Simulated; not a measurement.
**Run report: Na, single-point calculation**

The run: single-point calculation of Na (Im-3m, 1 atom in the cell). Method and program: DFT, PBEsol, all-electron datasets made for the crystal.

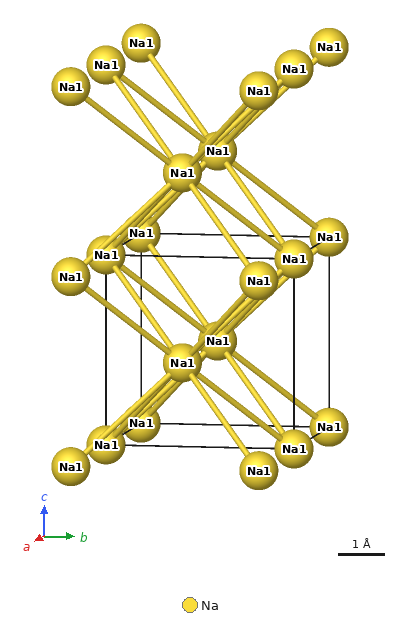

The structure as given in the input (ball-and-stick view of the cell 2 times as large as that of the calculation, set on its symmetry axes, repeated 2 × 1 × 2, seen slightly off an axis; atoms are numbered from 1 in the order of the input). An atom can appear more than once, as a periodic image. Near neighbours in the periodic cell (some may lie outside the picture): Na has 8 Na at 3.61 Å.

## Input
```yaml
crystal:
  lattice:
    - [-2.0847918675, 2.0847918675, 2.0847918675]
    - [2.0847918675, -2.0847918675, 2.0847918675]
    - [2.0847918675, 2.0847918675, -2.0847918675]
  atoms:
    - { symbol: Na, position: [0.0, 0.0, 0.0] }
kpoints:
  mp_grid: { grid: [13, 13, 13] }
scf:
  occupations: { method: cold, width: 0.3 }
  n_extra_bands: 1
  algorithm: direct_min
hamiltonian:
  xc: pbesol
  pseudopotentials: { kind: all_electron, datasets: crystal }
output:
  forces: true
  stress: true
  eigenvalues: true
```

Machine: 1 thread of Intel Xeon (Granite Rapids), 32 GiB of memory available, shared host.

Command:
```bash
dft run input.yaml --threads 1 --pin off --max-ram 2048MiB --backend cpu --events-out ev --progress --plain --runs-dir out
```

## Log
```
Error: hamiltonian.pseudopotentials.datasets: crystal, beside a feature not held to (scf.algorithm: direct_min / scf.convergence.dm_fallback; scf.algorithm: direct_min) — the datasets of this kind: all_electron run are made for its crystal, and no such run has been held to what stands beside, or a reason given rules it out; change each as told or leave it out, or set another kind (and leave the keys of all_electron out)
```

## Outcome

| quantity | value |
| --- | --- |
| outcome | refused by the program |
| space group (tolerance 0.01 Å) | Im-3m (229) |

Settings chosen away from the usual ones: scf.n_extra_bands = 1, scf.occupations.method = "cold", scf.occupations.width = 0.3, scf.algorithm = "direct_min". The program refused the input: “hamiltonian.pseudopotentials.datasets: crystal, beside a feature not held to (scf.algorithm: direct_min / scf.convergence.dm_fallback; scf.algorithm: direct_min) — the datasets of this kind: all_electron run are made for its crystal, and no such run has been held to what stands beside, or a reason given rules it out …”

Time and hardware: the run behind this lasted 0.11 s of wall time on one thread of Intel Xeon 6975P-C (Granite Rapids). The machine was shared, and the program was a development build.
